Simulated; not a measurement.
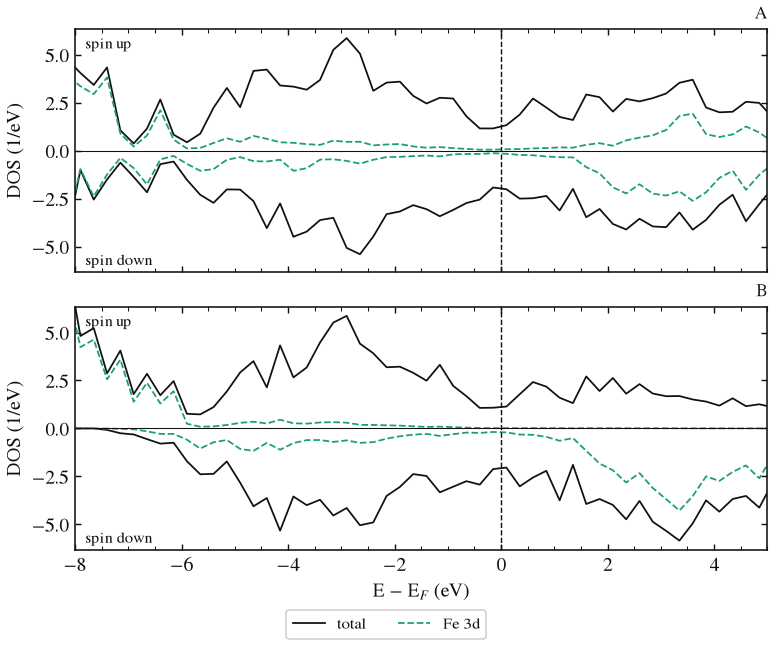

Spin-resolved densities of states of HfFe₃Rh₃F₂ (interface cell), 9 atoms in the cell, in two magnetic states on the same cell (spin down negative; each from its own Fermi level). Method: DFT with r2SCAN, PAW plane waves, Ueff = 6.12 eV on Fe d; Ueff = 3.3 eV on Rh d, spin-polarised, 6×6×2 k mesh, Fermi-Dirac smearing of 0.1 eV.

Q: Which panel is which state: ferromagnetic and ferrimagnetic?

A: A is ferrimagnetic (net moment 3.8 μB, local moments 13.5 μB in all, metal); B is ferromagnetic (net moment 11.8 μB, local moments 14.0 μB in all, metal). Unequal spin channels mark a net moment; equal ones mean that moments cancel or are absent.

Q: Which of these states is lowest in energy?

A: The two lowest lie within 5 meV an atom, the ferrimagnetic one lower, which is too close to call at this level.

Spin-orbit coupling is left out, which matters for Hf.

Run times: of two timed runs behind this (inputs of 9 atoms), the shorter needed 3.5 min of wall time and the longer 8.9 min, on 2 threads (processor not recorded). The program was a development build.
